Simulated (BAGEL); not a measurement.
# HF/6-31G(d) (density fitting with qzvpp-jkfit, spherical functions) run of C3HOP (SMILES C#CP=C=O)

Aim: the energy change on altering one bond length of C3HOP at HF/6-31G* (density fitting with qzvpp-jkfit, spherical functions), from 2 runs. 

The calculation is run with BAGEL 1.2.2.

1 further run of the same task is left out (set aside as unsound or not needed). Runs told in other sessions of the task aren't counted.

### 1 The molecule

C3HOP has 6 atoms, charge 0, and is taken as a singlet. As SMILES, `C#CP=C=O`. Geometry: relaxed at GFN2-xTB.

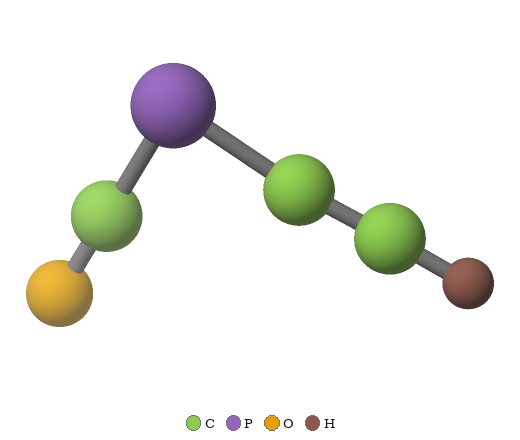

The structure, seen from a chosen angle (carbon green, phosphorus purple, oxygen amber, hydrogen brown).

### 2 A single-point energy at HF/6-31G(d) (density fitting with qzvpp-jkfit, spherical functions)

The input, hf.json:

```json
{ "bagel" : [

{
  "title" : "molecule",
  "basis" : "6-31gs.json",
  "df_basis" : "qzvpp-jkfit",
  "angstrom" : true,
  "geometry" : [
    { "atom" : "C", "xyz" : [    1.431860,    0.801030,    0.347270 ] },
    { "atom" : "C", "xyz" : [    0.298480,    0.434740,    0.515240 ] },
    { "atom" : "P", "xyz" : [   -1.363710,   -0.002260,    0.921630 ] },
    { "atom" : "C", "xyz" : [   -1.385090,   -0.865230,   -0.485860 ] },
    { "atom" : "O", "xyz" : [   -1.404480,   -1.472270,   -1.473890 ] },
    { "atom" : "H", "xyz" : [    2.422940,    1.103990,    0.175620 ] }
  ]
},
{
  "title" : "hf"
},
{
  "title" : "print",
  "file" : "orbitals.molden",
  "orbitals" : true
}

]}
```

The basis set 6-31G* is read from a file made from the Basis Set Exchange's data (not shown).

Run with:

```bash
BAGEL_NUM_THREADS=1 BAGEL hf.json > hf.out
```

What it wrote:

```text
* using 1 threads per process

  ===============================================================
  ===============================================================

  *** Geometry ***

  { "atom" : "C", "xyz" : [      2.705823,      1.513727,      0.656245 ] },
  { "atom" : "C", "xyz" : [      0.564045,      0.821540,      0.973662 ] },
  { "atom" : "P", "xyz" : [     -2.577038,     -0.004271,      1.741628 ] },
  { "atom" : "C", "xyz" : [     -2.617441,     -1.635048,     -0.918142 ] },
  { "atom" : "O", "xyz" : [     -2.654083,     -2.782187,     -2.785248 ] },
  { "atom" : "H", "xyz" : [      4.578693,      2.086239,      0.331874 ] },

  Number of auxiliary basis functions:      448

  Since a DF basis is specified, we compute 2- and 3-index integrals:
    o Being stored without compression. Storage requirement is 0.021 GB

  Number of basis functions:       76
  Number of electrons      :       42

    * METHOD: MOLECULE                             0.19

  *** RHF ***

  === Nuclear Repulsion ===
   168.0429462861

      * DIIS with orbital gradients will be used.

  === RHF iteration (6-31gs.json) ===
      0       -529.47226570          0.02076956           0.06
      1       -529.54301542          0.01846277           0.06
      2       -529.65736842          0.00245979           0.05
      3       -529.66048909          0.00097604           0.06
      4       -529.66096057          0.00025146           0.06
      5       -529.66100967          0.00013228           0.05
      6       -529.66102597          0.00006312           0.06
      7       -529.66103343          0.00002113           0.05
      8       -529.66103411          0.00001345           0.06
      9       -529.66103420          0.00000543           0.05
     10       -529.66103423          0.00000219           0.06
     11       -529.66103424          0.00000091           0.05
     12       -529.66103424          0.00000040           0.05
     13       -529.66103424          0.00000014           0.06
     14       -529.66103424          0.00000007           0.05
     15       -529.66103424          0.00000004           0.06
     16       -529.66103424          0.00000002           0.05
     17       -529.66103424          0.00000001           0.06
    * SCF iteration converged.

    * Permanent dipole moment:
           (   -0.224117,    -0.142539,    -0.083406) a.u.

    * METHOD: HF                                   1.12

    * METHOD: PRINT                                0.01

  ===============================================================
```

Run time: 1.5 s. Hardware: 1 thread of Arm Neoverse V2, shared host; peak memory 0.1 GiB.

### 3 The distorted shape at the same level

The input, input.json:

```json
{ "bagel" : [

{
  "title" : "molecule",
  "basis" : "6-31gs.json",
  "df_basis" : "qzvpp-jkfit",
  "angstrom" : true,
  "geometry" : [
    { "atom" : "C", "xyz" : [    1.437677,    0.983138,    0.643673 ] },
    { "atom" : "C", "xyz" : [    0.304297,    0.616848,    0.811643 ] },
    { "atom" : "P", "xyz" : [   -1.357893,    0.179848,    1.218033 ] },
    { "atom" : "C", "xyz" : [   -1.379273,   -0.683122,   -0.189457 ] },
    { "atom" : "O", "xyz" : [   -1.404480,   -1.472270,   -1.473890 ] },
    { "atom" : "H", "xyz" : [    2.428757,    1.286098,    0.472023 ] }
  ]
},
{ "title" : "hf" },
{ "title" : "print", "file" : "orbitals.molden", "orbitals" : true }

]}
```

The basis set 6-31G* is read from a file made from the Basis Set Exchange's data (not shown).

Run with:

```bash
BAGEL_NUM_THREADS=1 BAGEL input.json > input.out
```

What it wrote:

```text
* using 1 threads per process

  ===============================================================
  ===============================================================

  *** Geometry ***

  { "atom" : "C", "xyz" : [      2.716816,      1.857862,      1.216366 ] },
  { "atom" : "C", "xyz" : [      0.575038,      1.165674,      1.533783 ] },
  { "atom" : "P", "xyz" : [     -2.566046,      0.339863,      2.301749 ] },
  { "atom" : "C", "xyz" : [     -2.606448,     -1.290913,     -0.358022 ] },
  { "atom" : "O", "xyz" : [     -2.654083,     -2.782187,     -2.785248 ] },
  { "atom" : "H", "xyz" : [      4.589686,      2.430373,      0.891994 ] },

  Number of auxiliary basis functions:      448

  Since a DF basis is specified, we compute 2- and 3-index integrals:
    o Being stored without compression. Storage requirement is 0.021 GB

  Number of basis functions:       76
  Number of electrons      :       42

    * METHOD: MOLECULE                             0.19

  *** RHF ***

  === Nuclear Repulsion ===
   159.4496601687

      * DIIS with orbital gradients will be used.

  === RHF iteration (6-31gs.json) ===
      0       -529.18143600          0.02644141           0.06
      1       -528.66808058          0.04706595           0.05
      2       -529.49903509          0.00367134           0.06
      3       -529.50763370          0.00148577           0.05
      4       -529.50956088          0.00068252           0.06
      5       -529.51008367          0.00033725           0.05
      6       -529.51025826          0.00019268           0.06
      7       -529.51031407          0.00007147           0.05
      8       -529.51031973          0.00003658           0.06
      9       -529.51032054          0.00001236           0.05
     10       -529.51032077          0.00000696           0.05
     11       -529.51032085          0.00000419           0.06
     12       -529.51032088          0.00000242           0.05
     13       -529.51032088          0.00000135           0.06
     14       -529.51032089          0.00000073           0.05
     15       -529.51032089          0.00000040           0.06
     16       -529.51032089          0.00000018           0.05
     17       -529.51032089          0.00000011           0.06
     18       -529.51032089          0.00000006           0.05
     19       -529.51032089          0.00000004           0.05
     20       -529.51032089          0.00000002           0.06
     21       -529.51032089          0.00000002           0.05
     22       -529.51032089          0.00000001           0.06
    * SCF iteration converged.

    * Permanent dipole moment:
           (   -0.507468,    -0.913933,    -1.162466) a.u.

    * METHOD: HF                                   1.38

    * METHOD: PRINT                                0.01

  ===============================================================
```

It took 1.8 s on 1 thread of Arm Neoverse V2, shared host; peak memory 0.099 GiB.

### 4 Summary of results

Level: HF/6-31G* (density fitting with qzvpp-jkfit, spherical functions).

| quantity | value |
| --- | --- |
| first shape: total energy | -529.66103 Eh |
| first shape: dipole moment | 0.71 D |
| first shape: HOMO energy | -8.79 eV |
| first shape: LUMO energy | 2.27 eV |
| first shape: HOMO–LUMO gap | 11.06 eV |
| distorted shape: total energy | -529.51032 Eh |
| distorted shape: dipole moment | 3.97 D |
| distorted shape: HOMO energy | -9.78 eV |
| distorted shape: LUMO energy | 0.67 eV |
| distorted shape: HOMO–LUMO gap | 10.45 eV |
| energy change with the C4–O5 bond stretched from 1.160 to 1.508 Å | 4.101 eV |

**Reading.** With the C4–O5 bond stretched from 1.160 to 1.508 Å the energy rises by 4.10 eV (396 kJ/mol). The first shape isn't relaxed at this level, so the change isn't measured from a minimum.
